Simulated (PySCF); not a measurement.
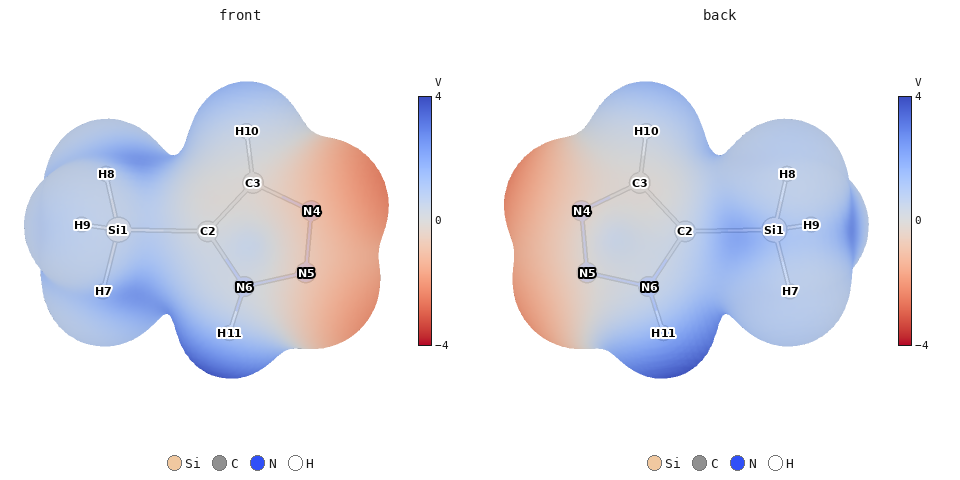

Figure 1: C2H5N3Si. The molecular electrostatic potential painted on the density surface at 0.004 e/bohr³, seen from the front and from behind; the colour scale runs from red (negative) to blue (positive).

Geometry: GFN2-xTB.

Level of theory: wB97X-D/def2-SVPD, SCF density, gas phase in PySCF 2.14.0.

```yaml
atoms:
  - { symbol: Si, position_ang: [-1.7162, -0.1526, -0.0658] }
  - { symbol: C, position_ang: [0.1413, 0.0612, -0.0055] }
  - { symbol: C, position_ang: [0.9667, 1.1742, -0.0138] }
  - { symbol: N, position_ang: [2.2453, 0.7718, 0.0615] }
  - { symbol: N, position_ang: [2.2815, -0.5043, 0.1172] }
  - { symbol: N, position_ang: [1.0356, -0.9577, 0.0793] }
  - { symbol: H, position_ang: [-1.9764, -1.5174, -0.5336] }
  - { symbol: H, position_ang: [-2.2593, 0.8386, -0.9899] }
  - { symbol: H, position_ang: [-2.2570, 0.0244, 1.2824] }
  - { symbol: H, position_ang: [0.7039, 2.2101, -0.0701] }
  - { symbol: H, position_ang: [0.8401, -1.9457, 0.1123] }
```

Which sites attract a positive test charge, and which a negative one?

A positive charge is drawn to the negative regions and a negative charge to the positive ones. The most negative region (about −2.3 V) lies over N4, the most positive (about +3.6 V) over H11. N4 is a likely acceptor of a hydrogen bond.

What dipole moment does the calculation give?

Its dipole moment is 4.35 D.

Time and hardware: the TDDFT wB97X-D/def2-SVPD run behind this (11 atoms in its input) took 26 s (wall time) on one thread of Arm Neoverse V1, with a peak memory of 0.7 GiB. The host was shared with other jobs, which can slow a run.
